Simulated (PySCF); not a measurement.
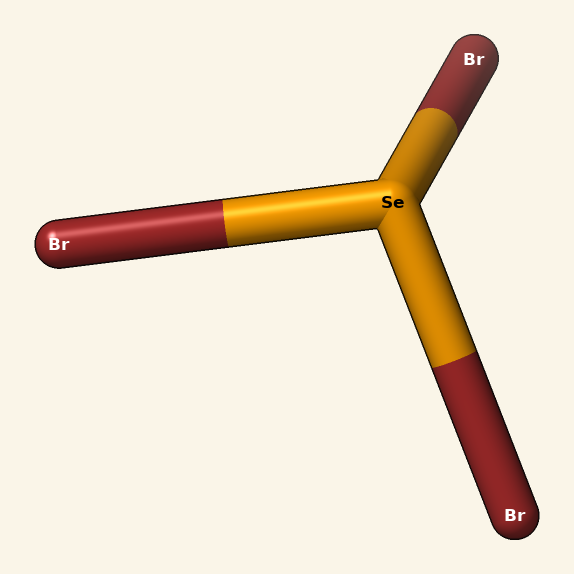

Stick drawing of a structure. Every bond is drawn as one stick, whatever its order.

State: charge +1, singlet. The geometry was computed by an optimisation with B3LYP/def2-SVP.

Description:

Formula SeBr₃⁺. This geometry has C3v symmetry. Coordination: 1 Se trigonal pyramidal.

The parts below concern this one geometry. Atoms keep their numbers from picture to picture.

**Thermal motion**

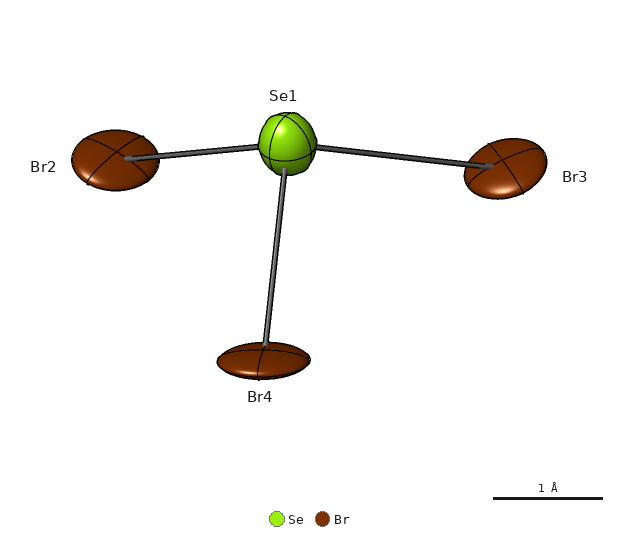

Displacement ellipsoids at the 50 % level, enlarged 3 times, from the internal vibrations of the free molecule (harmonic, no overall translation or rotation; no half-axis is drawn under 0.075 Å). Vibrations computed with RKS-based B3LYP, Se def2-SVP, Br def2-SVP; non-relativistic; density fitting (PySCF 2.14.0). Temperature: 600 K.

Which atom moves most?

Br2, Br3, Br4, with U_eq = 0.0053 Å².

List U_eq and the three principal root-mean-square amplitudes for each kind of atom.

| atom | U_eq (Å²) | rms amplitudes (Å) |
| --- | --- | --- |
| Se1 | 0.0038 | 0.059, 0.059, 0.067 |
| Br2, Br3, Br4 | 0.0053 | 0.023, 0.083, 0.092 |

**Charges**

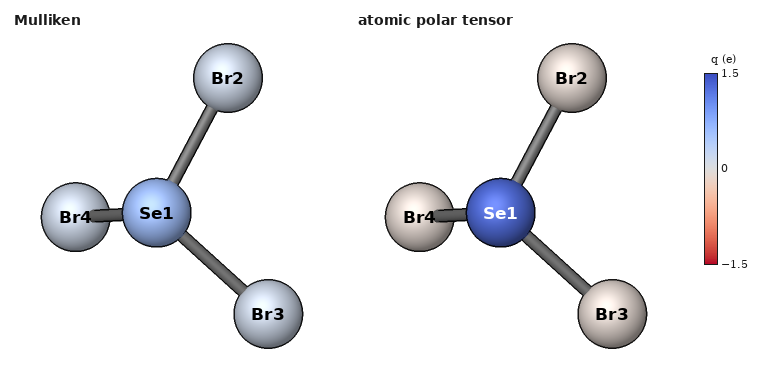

Atomic charges of one calculation by 2 schemes, on one colour scale. Computed with B3LYP/def2-SVP (PySCF 2.14.0).

Which scheme gives the most polar picture (largest mean size of the charges)?

The atomic polar tensor charges are the largest in size here.

List the charges (e), one line for each set of equivalent atoms.

| atom | Mulliken | atomic polar tensor |
| --- | --- | --- |
| Se1 | 0.56 | 1.27 |
| Br2, Br3, Br4 | 0.15 | −0.09 |

**Electronic properties**

Method: RKS-based B3LYP, Se def2-SVP, Br def2-SVP; non-relativistic; density fitting (PySCF 2.14.0).

What is the harmonic zero-point energy?

7.0 kJ/mol.

Estimate the ideal-gas entropy at 298 K (rigid rotor, harmonic).

363.3 J/(mol K).

Give the HOMO energy (Kohn–Sham orbital) at this level.

−13.69 eV.

Estimate the mean static polarisability.

78.2 bohr³.

Mulliken values depend strongly on the basis set and can even reverse the polarity of a bond.

Cost: the PySCF run behind this (4 atoms in its input) took 44 s (wall time) on 4 threads (processor not recorded).
